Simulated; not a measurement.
**AlIn3As4: a trial structure relaxed**

Where does this trial cell of AlIn3As4 go when cell and atoms are let free?

Computed with an electronic-structure code (DFT PBE, scalar-relativistic, plane waves, PAW, unless a step's input says otherwise).

### Step 1. The structure to begin with

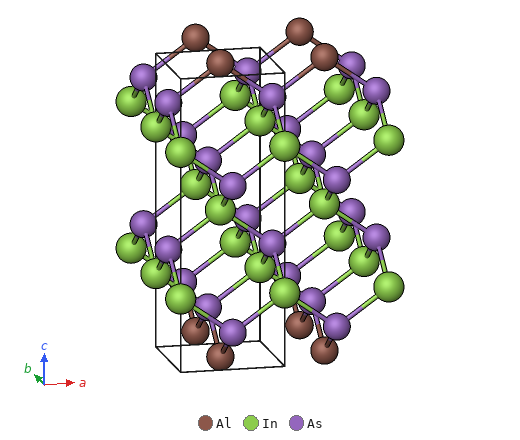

Start, viewed slightly off an axis; aluminium brown, indium green, arsenic purple. 2×2×1 cells are drawn. Atoms on the faces are drawn again on the opposite ones.

As a file:

```cif
data_structure
_symmetry_space_group_name_H-M 'P-4m2'
_symmetry_Int_Tables_number 115
_cell_length_a 4.0481
_cell_length_b 4.0481
_cell_length_c 11.4497
_cell_angle_alpha 90.000
_cell_angle_beta 90.000
_cell_angle_gamma 90.000
_cell_volume 187.62
loop_
_atom_site_label
_atom_site_type_symbol
_atom_site_symmetry_multiplicity
_atom_site_Wyckoff_symbol
_atom_site_fract_x
_atom_site_fract_y
_atom_site_fract_z
_atom_site_occupancy
Al1 Al 1 b 0.50000 0.50000 0.00000 1
In1 In 2 e 0.00000 0.00000 0.75000 1
In2 In 1 c 0.50000 0.50000 0.50000 1
As1 As 2 g 0.50000 0.00000 0.12500 1
As2 As 2 g 0.00000 0.50000 0.37500 1
```

The start is an ordering of an alloy on its end members' structure types: elements ordered on the sites of the AlAs type, Al/In on Al (P-4m2, No. 115).

### Step 2. A first look at the guess

The input, input.yaml:

```yaml
crystal:
  lattice:
    - [4.04806413, 0.0, 0.0]
    - [0.0, 4.04806413, 0.0]
    - [0.0, 0.0, 11.4496544]
  atoms:
    - { symbol: Al, position: [0.5, 0.5, 0.0] }
    - { symbol: In, position: [0.0, 0.0, 0.75] }
    - { symbol: In, position: [0.0, 0.0, 0.25] }
    - { symbol: In, position: [0.5, 0.5, 0.5] }
    - { symbol: As, position: [0.5, 0.0, 0.125] }
    - { symbol: As, position: [0.0, 0.5, 0.375] }
    - { symbol: As, position: [0.5, 0.0, 0.625] }
    - { symbol: As, position: [0.0, 0.5, 0.875] }
basis:
  ecutwfc: 420
kpoints:
  mp_grid: { grid: [4, 4, 2] }
hamiltonian:
  xc: pbe
scf:
  occupations: { method: gaussian, width: 0.1 }
  lower_state_search: "off"
output:
  forces: true
  stress: true
  eigenvalues: true
```

Started as:

```bash
> dft run input.yaml --threads 1 --pin off --max-ram 2560MiB --backend cpu --events-out ev --progress --plain --runs-dir out
```

The log of the run, shortened:

```text
Warning: RAYON_NUM_THREADS=1 ignored (pool sized by the plan → 1); use --threads N
[...]
Pseudopotentials: kind: paw
Pseudopotential: Al, paw, valence charge 3, recommended cutoff 420 eV (normal), Al.paw
Pseudopotential: In, paw, valence charge 13, recommended cutoff 420 eV (normal), In.paw
Pseudopotential: As, paw, valence charge 15, recommended cutoff 420 eV (normal), As.paw
Functional definition: PBE
[...]
Crystal: 8 atoms, lattice volume = 187.623 Å³
Basis set: ecut = 420 eV, 3679 PW (Γ), exchange–correlation on 60×60×160 points (8 copies of the dense FFT grid, shifted against one another)
Bands: 62, of which v1, the nominal top of the filled ones, is band 51 counted from 1 (50 counted from 0)
[...]
E sigma→0 (E₀):  -36756.037752 eV
Fermi energy:    9.688393 eV
[...]
--- Forces (eV/Å), atoms counted from 1 ---
  atom   1  Al     0.00000000     0.00000000     0.00000000
  atom   2  In     0.00000000     0.00000000     0.07541823
  atom   3  In    -0.00000000     0.00000000    -0.07541823
  atom   4  In     0.00000000     0.00000000     0.00000000
  atom   5  As     0.00000000     0.00000000    -1.88148136
  atom   6  As    -0.00000000     0.00000000     0.00398402
  atom   7  As     0.00000000     0.00000000    -0.00398402
  atom   8  As    -0.00000000     0.00000000     1.88148136
[...]
--- Stress (GPa, compression-positive) ---
       15.007384       0.000000       0.000000
        0.000000      15.007384       0.000000
        0.000000       0.000000      14.097273
  P = ⅓ Tr σ = 14.7040 GPa (147.040 kbar)
--- Band table (eV; the first three rows and the last of 12) ---
[...]
```

Wall time 9.3 s (1 thread of Intel Xeon at 2.70GHz, shared host); peak memory 0.47 GiB.

From the probe: pressure 14.7 GPa, largest force 1.88 eV/Å, gap on this mesh 0.91 eV. A guess like this is first relaxed loosely on the coarse mesh.

(Part 1 of 3 ends here.)
